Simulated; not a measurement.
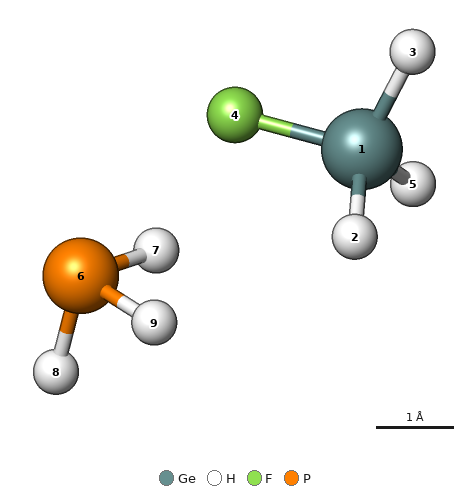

**Figure 1.** The structure as given in the input (ball-and-stick view, seen at a tilt; atoms are numbered from 1 in the order of the input). Sticks mark near contacts.

Nudged elastic band of GePH6F

The run: nudged elastic band of GePH6F. Method and program: RKS B3LYP-D4/def2-SVP.

It belongs to a series of runs on one base structure; here: band between the two ends. Figures and captions count atoms from 1; the log counts them from 0 in places.

### Input
```yaml
crystal:
  periodic: [false, false, false]
  atoms:
    - { symbol: Ge, position_ang: [0.682541, -0.144051, -0.211745] }
    - { symbol: H, position_ang: [1.130844, -0.117875, 1.260342] }
    - { symbol: H, position_ang: [1.728713, 0.479865, -1.15294] }
    - { symbol: F, position_ang: [-0.745149, 0.873246, -0.319055] }
    - { symbol: H, position_ang: [0.249927, -1.549069, -0.667221] }
    - { symbol: P, position_ang: [-3.17883, 0.381304, 1.473114] }
    - { symbol: H, position_ang: [-3.051029, -0.601487, 0.4447] }
    - { symbol: H, position_ang: [-4.004926, -0.464722, 2.283474] }
    - { symbol: H, position_ang: [-1.982791, -0.03391, 2.137029] }
basis:
  gaussian: { orbitals: def2-SVP }
hamiltonian:
  xc: b3lyp
  dispersion: d4
neb:
  order_check: false
  images: 5
  f_tol: 0.05
  max_iterations: 60
  final_atoms:
    - { symbol: Ge, position_ang: [-0.61745914, -0.29294094, -0.52950705] }
    - { symbol: H, position_ang: [0.36849473, 0.64356855, 3.18039978] }
    - { symbol: H, position_ang: [0.698542, -0.47168749, 0.25378948] }
    - { symbol: F, position_ang: [-0.46561774, 1.21120393, -1.4196869] }
    - { symbol: H, position_ang: [-0.80075467, -1.38715644, -1.60266208] }
    - { symbol: P, position_ang: [-2.41779267, -0.01039036, 0.93246887] }
    - { symbol: H, position_ang: [-3.38292774, -0.45002764, -0.02640357] }
    - { symbol: H, position_ang: [-2.23357388, -1.32317577, 1.47492004] }
    - { symbol: H, position_ang: [-0.3196109, 0.90390715, 2.98437944] }
  initial_path:
    images:
      - { positions_ang: [[0.682541, -0.144051, -0.211745], [1.130844, -0.117875, 1.260342], [1.728713, 0.479865, -1.15294], [-0.745149, 0.873246, -0.319055], [0.249927, -1.549069, -0.667221], [-3.17883, 0.381304, 1.473114], [-3.051029, -0.601487, 0.4447], [-4.004926, -0.464722, 2.283474], [-1.982791, -0.03391, 2.137029]] }
      - { positions_ang: [[0.45368209, -0.09226787, -0.1426232], [0.75456997, -0.06981347, 1.47207848], [1.63771933, 0.32993095, -0.94376027], [-0.76959219, 1.03723122, -0.40333675], [-0.0719783, -1.45564428, -0.61421904], [-2.93260761, 0.24999709, 1.25341132], [-3.09991547, -0.70587102, 0.30343963], [-3.49667709, -0.45253222, 2.24607126], [-1.64590074, -0.01772942, 2.07663656]] }
      - { positions_ang: [[0.22482319, -0.04048473, -0.07350139], [0.37829593, -0.02175193, 1.68381497], [1.54672567, 0.17999691, -0.73458054], [-0.79403537, 1.20121644, -0.4876185], [-0.39388359, -1.36221955, -0.56121707], [-2.68638523, 0.11869019, 1.03370864], [-3.14880193, -0.81025504, 0.16217925], [-2.98842818, -0.44034243, 2.20866853], [-1.30901049, -0.00154884, 2.01624412]] }
      - { positions_ang: [[-0.00403572, 0.0112984, -0.00437959], [0.0020219, 0.0263096, 1.89555145], [1.455732, 0.03006286, -0.52540081], [-0.81847856, 1.36520165, -0.57190026], [-0.71578889, -1.26879483, -0.50821511], [-2.44016284, -0.01261672, 0.81400596], [-3.1976884, -0.91463907, 0.02091888], [-2.48017926, -0.42815265, 2.17126579], [-0.97212023, 0.01463174, 1.95585168]] }
      - { positions_ang: [[-0.20851019, -0.09011471, -0.17942208], [0.12417951, 0.23206259, 2.32383423], [1.20333534, -0.13718726, -0.26567071], [-0.70085828, 1.31386908, -0.85449581], [-0.74411081, -1.3082487, -0.87303076], [-2.43270612, -0.0118746, 0.8534936], [-3.25943485, -0.75976859, 0.00514473], [-2.39797747, -0.72649369, 1.93915054], [-0.75461712, 0.31105688, 2.29869427]] }
      - { positions_ang: [[-0.41298467, -0.19152782, -0.35446456], [0.24633712, 0.43781557, 2.752117], [0.95093867, -0.30443737, -0.00594062], [-0.58323801, 1.2625365, -1.13709135], [-0.77243274, -1.34770257, -1.23784642], [-2.42524939, -0.01113248, 0.89298123], [-3.32118129, -0.60489811, -0.01062942], [-2.31577568, -1.02483473, 1.70703529], [-0.53711401, 0.60748202, 2.64153685]] }
      - { positions_ang: [[-0.61745914, -0.29294094, -0.52950705], [0.36849473, 0.64356855, 3.18039978], [0.698542, -0.47168749, 0.25378948], [-0.46561774, 1.21120393, -1.4196869], [-0.80075467, -1.38715644, -1.60266208], [-2.41779267, -0.01039036, 0.93246887], [-3.38292774, -0.45002764, -0.02640357], [-2.23357388, -1.32317577, 1.47492004], [-0.3196109, 0.90390715, 2.98437944]] }
```

Machine: 2 threads of Arm Neoverse V1, 24 GiB of memory available, shared host.

Command:
```bash
dft run input.yaml --threads 2 --pin off --max-ram 3072MiB --backend cpu --events-out ev --progress --plain --runs-dir out
```

### What the program printed
```
Engine: dft, aarch64-unknown-linux-gnu
Functional definition: B3LYP
  parameter a0 = 0.2
  parameter ax = 0.72
  parameter ac = 0.81
  exchange = (1 - a0 - ax)*slater_x + ax*b88_x + a0*exact_x
  correlation = (1 - ac)*vwn_rpa_c + ac*lyp_c
993 factors; integrals over basis functions are off by at most 3.5e-4 eV
mean field evaluation 1: about -68609.4993 eV, gradient 3.6e1 eV
mean field evaluation 2: about -68605.2479 eV, gradient 6.5e1 eV
mean field evaluation 4: about -68611.5414 eV, gradient 1.7e0 eV
mean field evaluation 8: about -68611.5508 eV, gradient 5.9e-2 eV
mean field -68611.55081001 eV, -2521.4279856886 hartree, gradient 6.6e-5 eV, S^2 0.000000; 0 other end points of the search recorded, 0 dependent functions left out
the calculation of the forces begins
reference -68611.55107675 eV, -2521.4279954911 hartree; 31, 31 occupied and 63, 63 virtual orbitals, 993 factors
991 factors; integrals over basis functions are off by at most 4.6e-4 eV
mean field evaluation 16: about -68604.6203 eV, gradient 6.7e1 eV
mean field -68611.42890808 eV, -2521.4235058750 hartree, gradient 3.9e-5 eV, S^2 0.000000; 0 other end points of the search recorded, 0 dependent functions left out
[... from here on the field's lines of each further geometry are left out, up to the last ...]
NEB iter   1: max|band force component| = 4.300e0 eV/Å  barrier→ = 5.5481 eV  barrier← = 5.4679 eV  Δτ_max = 0.2000 Å  (175 SCF iters)
NEB iter   2: max|band force component| = 1.819e0 eV/Å  barrier→ = 4.0537 eV  barrier← = 3.9735 eV  Δτ_max = 0.2000 Å  (142 SCF iters)
NEB iter   3: max|band force component| = 1.916e0 eV/Å  barrier→ = 3.3348 eV  barrier← = 3.2547 eV  Δτ_max = 0.1019 Å  (132 SCF iters)
NEB iter   4: max|band force component| = 5.010e-1 eV/Å  barrier→ = 3.1029 eV  barrier← = 3.0227 eV  Δτ_max = 0.1998 Å  (126 SCF iters)
NEB iter   5: max|band force component| = 9.047e-1 eV/Å  barrier→ = 2.5636 eV  barrier← = 2.4834 eV  Δτ_max = 0.1009 Å  (132 SCF iters)
NEB iter   6: max|band force component| = 6.864e-1 eV/Å  barrier→ = 2.5382 eV  barrier← = 2.4580 eV  Δτ_max = 0.1000 Å  (120 SCF iters)
NEB iter   7: max|band force component| = 5.680e-1 eV/Å  barrier→ = 2.1668 eV  barrier← = 2.0866 eV  Δτ_max = 0.1002 Å  (122 SCF iters)
NEB iter   8: max|band force component| = 5.875e-1 eV/Å  barrier→ = 1.9077 eV  barrier← = 1.8275 eV  Δτ_max = 0.1008 Å  (120 SCF iters)
NEB iter   9: max|band force component| = 6.470e-1 eV/Å  barrier→ = 1.6237 eV  barrier← = 1.5435 eV  Δτ_max = 0.2000 Å  (120 SCF iters)
NEB iter  10: max|band force component| = 1.353e0 eV/Å  barrier→ = 1.5289 eV  barrier← = 1.4487 eV  CI = image 2  Δτ_max = 0.2000 Å  (129 SCF iters)
NEB iter  11: max|band force component| = 1.464e0 eV/Å  barrier→ = 1.7426 eV  barrier← = 1.6625 eV  CI = image 2  Δτ_max = 0.2000 Å  (126 SCF iters)
NEB iter  12: max|band force component| = 1.818e0 eV/Å  barrier→ = 1.7387 eV  barrier← = 1.6585 eV  CI = image 2  Δτ_max = 0.1987 Å  (122 SCF iters)
NEB iter  13: max|band force component| = 2.199e0 eV/Å  barrier→ = 2.0702 eV  barrier← = 1.9900 eV  CI = image 2  Δτ_max = 0.2000 Å  (123 SCF iters)
NEB iter  14: max|band force component| = 2.031e0 eV/Å  barrier→ = 2.3202 eV  barrier← = 2.2400 eV  CI = image 2  Δτ_max = 0.1990 Å  (126 SCF iters)
NEB iter  15: max|band force component| = 1.916e0 eV/Å  barrier→ = 2.4429 eV  barrier← = 2.3627 eV  CI = image 2  Δτ_max = 0.1997 Å  (130 SCF iters)
NEB iter  16: max|band force component| = 1.927e0 eV/Å  barrier→ = 2.5630 eV  barrier← = 2.4828 eV  CI = image 2  Δτ_max = 0.1991 Å  (124 SCF iters)
NEB iter  17: max|band force component| = 1.698e0 eV/Å  barrier→ = 2.8505 eV  barrier← = 2.7703 eV  CI = image 2  Δτ_max = 0.1993 Å  (124 SCF iters)
NEB iter  18: max|band force component| = 1.450e0 eV/Å  barrier→ = 3.3799 eV  barrier← = 3.2998 eV  CI = image 2  Δτ_max = 0.2000 Å  (129 SCF iters)
NEB iter  19: max|band force component| = 1.312e0 eV/Å  barrier→ = 3.7059 eV  barrier← = 3.6257 eV  CI = image 2  Δτ_max = 0.1984 Å  (134 SCF iters)
NEB iter  20: max|band force component| = 1.396e0 eV/Å  barrier→ = 3.4465 eV  barrier← = 3.3663 eV  CI = image 2  Δτ_max = 0.1007 Å  (125 SCF iters)
NEB iter  21: max|band force component| = 9.521e-1 eV/Å  barrier→ = 3.2400 eV  barrier← = 3.1598 eV  CI = image 2  Δτ_max = 0.1999 Å  (131 SCF iters)
NEB iter  22: max|band force component| = 7.838e-1 eV/Å  barrier→ = 3.0753 eV  barrier← = 2.9951 eV  CI = image 2  Δτ_max = 0.2000 Å  (123 SCF iters)
NEB iter  23: max|band force component| = 1.073e0 eV/Å  barrier→ = 2.9559 eV  barrier← = 2.8757 eV  CI = image 2  Δτ_max = 0.1146 Å  (124 SCF iters)
NEB iter  24: max|band force component| = 5.866e-1 eV/Å  barrier→ = 2.8725 eV  barrier← = 2.7923 eV  CI = image 2  Δτ_max = 0.2000 Å  (119 SCF iters)
NEB iter  25: max|band force component| = 2.783e-1 eV/Å  barrier→ = 2.8336 eV  barrier← = 2.7534 eV  CI = image 2  Δτ_max = 0.1783 Å  (129 SCF iters)
NEB iter  26: max|band force component| = 2.624e-1 eV/Å  barrier→ = 2.8180 eV  barrier← = 2.7378 eV  CI = image 2  Δτ_max = 0.1562 Å  (122 SCF iters)
NEB iter  27: max|band force component| = 2.871e-1 eV/Å  barrier→ = 2.8074 eV  barrier← = 2.7272 eV  CI = image 2  Δτ_max = 0.1551 Å  (124 SCF iters)
NEB iter  28: max|band force component| = 2.255e-1 eV/Å  barrier→ = 2.8000 eV  barrier← = 2.7198 eV  CI = image 2  Δτ_max = 0.1111 Å  (125 SCF iters)
NEB iter  29: max|band force component| = 9.006e-2 eV/Å  barrier→ = 2.7956 eV  barrier← = 2.7154 eV  CI = image 2  Δτ_max = 0.1299 Å  (120 SCF iters)
NEB iter  30: max|band force component| = 8.842e-2 eV/Å  barrier→ = 2.7938 eV  barrier← = 2.7137 eV  CI = image 2  Δτ_max = 0.1459 Å  (119 SCF iters)
NEB iter  31: max|band force component| = 1.018e-1 eV/Å  barrier→ = 2.7932 eV  barrier← = 2.7130 eV  CI = image 2  Δτ_max = 0.0729 Å  (122 SCF iters)
NEB iter  32: max|band force component| = 8.324e-2 eV/Å  barrier→ = 2.7929 eV  barrier← = 2.7127 eV  CI = image 2  Δτ_max = 0.0739 Å  (118 SCF iters)
the calculation of the forces begins
reference -68611.41976814 eV, -2521.4231699885 hartree; 31, 31 occupied and 63, 63 virtual orbitals, 991 factors
996 factors; integrals over basis functions are off by at most 7.2e-4 eV
mean field -68608.68485343 eV, -2521.3226637266 hartree, gradient 1.5e-5 eV, S^2 0.000000; 1 other end points of the search recorded, 0 dependent functions left out
the calculation of the forces begins
reference -68608.68509365 eV, -2521.3226725544 hartree; 31, 31 occupied and 63, 63 virtual orbitals, 996 factors
NEB iter  33: max|band force component| = 4.342e-2 eV/Å  barrier→ = 2.7929 eV  barrier← = 2.7127 eV  CI = image 2  Δτ_max = 0.0000 Å  (246 SCF iters)
```

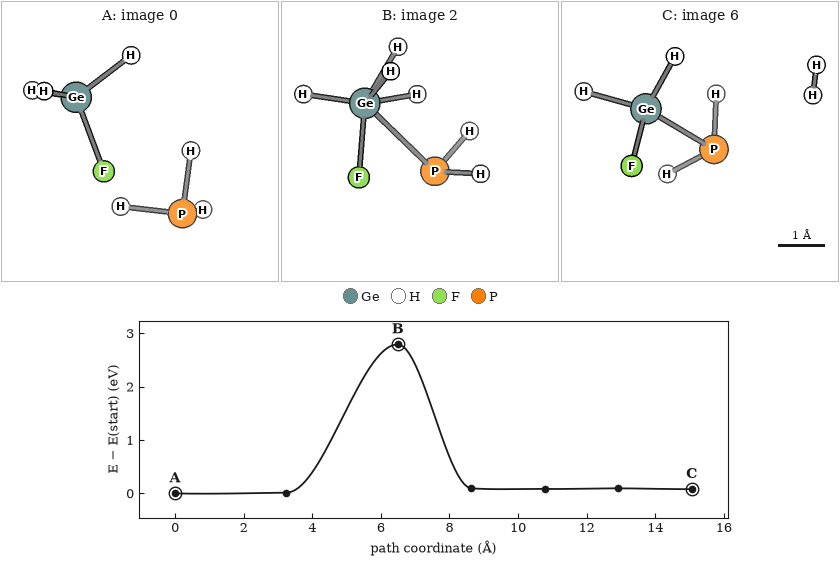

**Figure 2.** Images of the last band (counted from 0; ball-and-stick, seen at a tilt) above the energy along the path; the line is a cubic interpolation that uses the forces. The highest image is number 2, 2.793 eV above the start and 2.713 eV above the end (the climbing image); the end lies 0.080 eV above the start. The path is 15.06 Å long. The band converged in 33 iterations.

```
Total energy: -68608.96329471 eV, -2521.3328962550 hartree
Atom 0 at    -0.116231    -0.011313    -0.037875 Å, force    -0.003863     0.036947    -0.017182 eV/Å
Atom 1 at    -0.110193    -1.380289     1.106769 Å, force    -0.001113    -0.005105     0.001949 eV/Å
Atom 2 at     0.985124     0.656421     0.790787 Å, force    -0.004802    -0.002484     0.000924 eV/Å
Atom 3 at    -0.812255     1.453190    -0.782065 Å, force     0.010447    -0.017592     0.002809 eV/Å
Atom 4 at     0.033635    -0.957177    -1.226319 Å, force     0.000256    -0.001783    -0.001187 eV/Å
Atom 5 at    -2.721973    -0.051405     0.779399 Å, force     0.004110    -0.005207    -0.009747 eV/Å
Atom 6 at    -2.848329    -1.036644     1.818469 Å, force     0.001922    -0.003162     0.001473 eV/Å
Atom 7 at    -2.441954     0.993982     1.711607 Å, force     0.004382     0.006126     0.007934 eV/Å
Atom 8 at    -1.138523    -0.843464     1.086925 Å, force    -0.011338    -0.007739     0.013028 eV/Å
Dipole moment:     0.233793    -0.314135     0.264398 e Å
this run last wrote the band of iteration 33 to [file]
```

### The last band as extended XYZ (Å, eV, eV/Å)
```
9
Properties=species:S:1:pos:R:3:forces:R:3 image=0 energy=-68611.75592
Ge    0.6825   -0.1441   -0.2117   -0.0094   0.0144  -0.0082
H     1.1308   -0.1179    1.2603   -0.0073   0.0035  -0.0111
H     1.7287    0.4799   -1.1529   -0.0135  -0.0073   0.0126
F    -0.7451    0.8732   -0.3191    0.0267  -0.0208   0.0030
H     0.2499   -1.5491   -0.6672    0.0024   0.0101   0.0037
P    -3.1788    0.3813    1.4731    0.0145  -0.0112  -0.0099
H    -3.0510   -0.6015    0.4447   -0.0013   0.0142   0.0124
H    -4.0049   -0.4647    2.2835    0.0013  -0.0021   0.0036
H    -1.9828   -0.0339    2.1370   -0.0133  -0.0009  -0.0062
9
Properties=species:S:1:pos:R:3:forces:R:3 image=1 energy=-68611.74144
Ge    0.7607   -0.1596   -0.3035    0.0326  -0.0448   0.0012
H     0.4974   -1.1353    0.8569    0.0093  -0.0099  -0.0077
H     2.1485    0.4971   -0.2115   -0.0027   0.0043   0.0008
F    -0.4118    1.1332   -0.1169   -0.0080   0.0371   0.0021
H     0.4996   -0.7941   -1.6798    0.0021   0.0022   0.0009
P    -3.5802   -0.2593    1.2763   -0.0282   0.0170   0.0062
H    -3.0992   -1.3169    2.1101    0.0278  -0.0025   0.0129
H    -3.7121    0.6500    2.3726   -0.0057  -0.0158  -0.0041
H    -2.2737    0.2082    0.9434   -0.0273   0.0124  -0.0123
9
Properties=species:S:1:pos:R:3:forces:R:3 image=2 energy=-68608.96305
Ge   -0.1162   -0.0113   -0.0379   -0.0039   0.0369  -0.0172
H    -0.1102   -1.3803    1.1068   -0.0011  -0.0051   0.0019
H     0.9851    0.6564    0.7908   -0.0048  -0.0025   0.0009
F    -0.8123    1.4532   -0.7821    0.0104  -0.0176   0.0028
H     0.0336   -0.9572   -1.2263    0.0003  -0.0018  -0.0012
P    -2.7220   -0.0514    0.7794    0.0041  -0.0052  -0.0097
H    -2.8483   -1.0366    1.8185    0.0019  -0.0032   0.0015
H    -2.4420    0.9940    1.7116    0.0044   0.0061   0.0079
H    -1.1385   -0.8435    1.0869   -0.0113  -0.0077   0.0130
9
Properties=species:S:1:pos:R:3:forces:R:3 image=3 energy=-68611.65997
Ge   -0.6423    0.3114   -0.2929   -0.0059   0.0040   0.0072
H     0.3716   -1.7132    1.9121    0.0167  -0.0155   0.0127
H     0.3764    0.9151    0.6951   -0.0132   0.0000   0.0000
F    -0.7328    1.4602   -1.6156    0.0037   0.0199  -0.0297
H    -0.1409   -1.0130   -0.9036   -0.0138   0.0029   0.0032
P    -2.8425    0.1090    0.4796   -0.0232   0.0075   0.0001
H    -2.5036   -0.8836    1.4532    0.0131   0.0088  -0.0232
H    -2.7127    1.1836    1.4130    0.0010   0.0052  -0.0072
H    -0.3440   -1.5462    2.1067    0.0216  -0.0328   0.0369
9
Properties=species:S:1:pos:R:3:forces:R:3 image=4 energy=-68611.67179
Ge   -0.6705    0.2359   -0.3814    0.0014   0.0015   0.0026
H     0.5891   -0.9203    2.5218   -0.0013   0.0013   0.0011
H     0.2707    1.2582    0.2877    0.0029  -0.0001  -0.0015
F    -0.7561    0.6829   -2.0762   -0.0016   0.0000  -0.0012
H    -0.0824   -1.1891   -0.3699   -0.0017  -0.0003  -0.0013
P    -2.8414    0.4492    0.4589   -0.0004  -0.0004   0.0015
H    -3.1503   -0.9344    0.2770   -0.0053   0.0011  -0.0049
H    -2.3924    0.2568    1.8042    0.0042  -0.0055  -0.0008
H    -0.1373   -1.0158    2.7257    0.0019   0.0022   0.0044
9
Properties=species:S:1:pos:R:3:forces:R:3 image=5 energy=-68611.66060
Ge   -0.6522   -0.0467   -0.5457    0.0028  -0.0031   0.0075
H     0.5118   -0.1553    3.0691    0.0005   0.0018  -0.0003
H     0.5578    0.5581    0.1948    0.0006  -0.0011  -0.0005
F    -0.8140    0.8521   -2.0434   -0.0010   0.0032  -0.0038
H    -0.3914   -1.5083   -0.9686   -0.0010   0.0003  -0.0011
P    -2.6268    0.3188    0.6490   -0.0015   0.0000  -0.0026
H    -3.3595   -0.6431   -0.1139   -0.0016   0.0005   0.0006
H    -2.2504   -0.6402    1.6432    0.0014  -0.0011  -0.0007
H    -0.1461    0.0878    3.3631   -0.0001  -0.0004   0.0010
9
Properties=species:S:1:pos:R:3:forces:R:3 image=6 energy=-68611.67573
Ge   -0.6175   -0.2929   -0.5295    0.0036   0.0023   0.0021
H     0.3685    0.6436    3.1804   -0.0064   0.0031  -0.0026
H     0.6985   -0.4717    0.2538   -0.0009  -0.0003  -0.0023
F    -0.4656    1.2112   -1.4197   -0.0003  -0.0035   0.0000
H    -0.8008   -1.3872   -1.6027   -0.0024   0.0040   0.0043
P    -2.4178   -0.0104    0.9325   -0.0021  -0.0115  -0.0057
H    -3.3829   -0.4500   -0.0264    0.0028   0.0025   0.0039
H    -2.2336   -1.3232    1.4749   -0.0010   0.0062  -0.0025
H    -0.3196    0.9039    2.9844    0.0067  -0.0028   0.0028
```

### Results in brief

| quantity | value |
| --- | --- |
| outcome | converged |
| highest image above the start | 2.793 eV |
| highest image above the end | 2.713 eV |
| wall time | 5.6 min (CPU time 11 min) |
| peak memory | 0.19 GiB |

Whether the highest image is a saddle point, and of what order, was not checked.
